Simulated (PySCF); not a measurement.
## Electronic structure of C₆H₆FN (SMILES Nc1cccc(F)c1) in real space

```csv
atom,x (Å),y (Å),z (Å)
N,2.2672,-0.0150,-0.3997
C,0.9153,0.0034,-0.1481
C,0.2171,1.2120,-0.0847
C,-1.1510,1.2261,0.0968
C,-1.8638,0.0449,0.2223
C,-1.1609,-1.1438,0.1597
F,-1.8334,-2.3107,0.2865
C,0.2054,-1.1910,-0.0204
H,2.7603,-0.8642,-0.1797
H,2.7750,0.8348,-0.2202
H,0.7617,2.1397,-0.1809
H,-1.6729,2.1699,0.1442
H,-2.9316,0.0366,0.3653
H,0.7110,-2.1433,-0.0633
```

Geometry: GFN2-xTB.

Computed with PySCF, PBE0/pcSseg-1, SCF density, in a chloroform solvent model, non-relativistic.

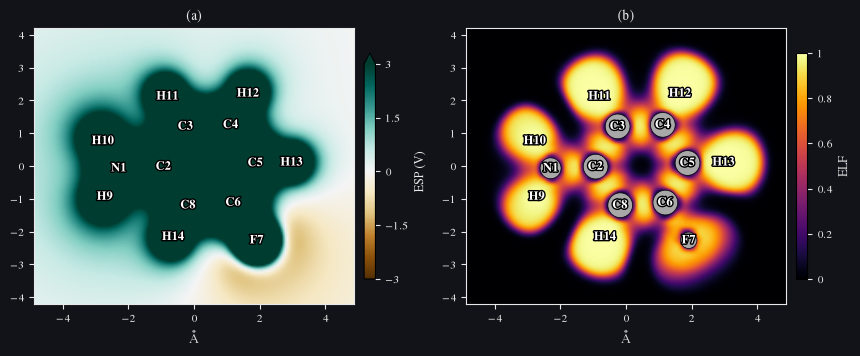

Figure 1. (a) molecular electrostatic potential; (b) ELF on the plane of atoms C4, C5 and C6. Grey discs cover the atomic cores in the ELF map.

Q: Read the bonding off the picture.

A:
- Atoms in the plane: N, C, F and H.
- C–F (1.35 Å): the ELF peaks at about 0.85 between the atoms; a shared but strongly polarised pair.
- C–N (1.38 Å): the ELF peaks at about 0.90 between the atoms, as expected for a covalent bond.
- C–C (1.38 Å): the ELF peaks at about 0.95 between the atoms, as expected for a covalent bond.
- N–H (1.01 Å): the ELF climbs to about 1 towards the hydrogen, as it does in any bond to H; an ordinary covalent bond to hydrogen.
- C–H (1.08 Å): the ELF climbs to about 1 towards the hydrogen; a covalent bond by its length.
- The ELF also peaks beside F7, away from the bonds: lone-pair regions.
- In this plane, outside the dense part of the molecule, the potential is most negative (−1.2 V) near F7.

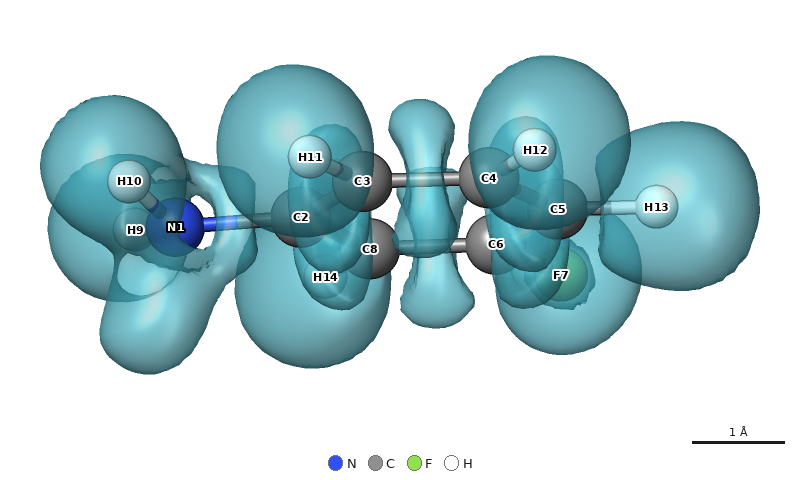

Figure 2. Isosurface of the ELF at 0.75 (cyan), seen from one side. Only the valence region is drawn (cores and ρ < 0.01 e/Å³ removed).

Q: Identify the bonds, lone pairs and shells in this picture.

A: The surface consists of six regions between bonded C–C atoms (shared pairs), four regions around hydrogen nuclei, one region on F in which the atom's valence shell and bonds are merged and one joined region spread over several atoms (H, N), in which their bonds and any lone pairs are merged.

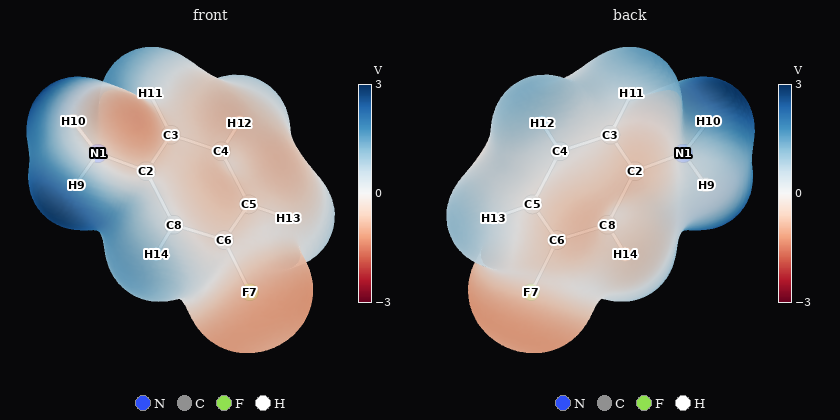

Figure 3. The electrostatic potential painted on the density surface at 0.004 e/bohr³, seen from the front and from behind; the colour scale runs from red (negative) to blue (positive).

Q: Which sites attract a positive test charge, and which a negative one?

A: A positive charge is drawn to the negative regions and a negative charge to the positive ones. The most negative region (about −1.2 V) lies over N1, the most positive (about +2.9 V) over H9 and H10. N1 is a likely acceptor of a hydrogen bond.

The PBE0/pcSseg-1 NMR shielding run behind this (14 atoms in its input) took 23 s on one thread of Arm Neoverse V2, with a peak memory of 0.85 GiB. The host was shared, so the time is rough.
